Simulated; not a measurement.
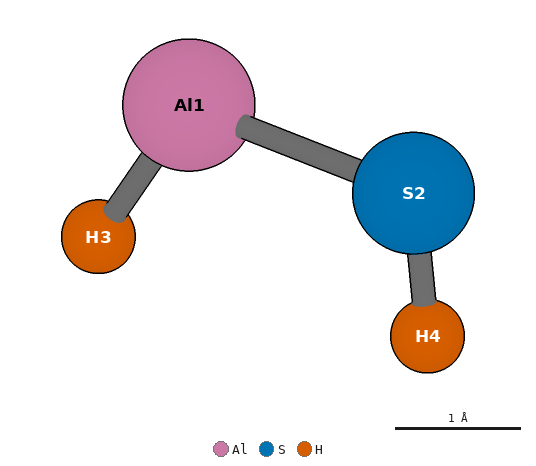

Simulated data, not a measurement (program: the program).

The atoms are numbered. The species is neutral and a spin doublet. Geometry: moved along internal coordinates away from the minimum.

Give the bond lengths.

```csv
bond,length (Å)
Al1–S2,2.199
Al1–H3,1.602
S2–H4,1.211
```

The PBE-D4/def2-TZVPP run behind this (4 atoms in its input) took 2.1 s of wall time on 2 threads (processor not recorded). The program was a development build.
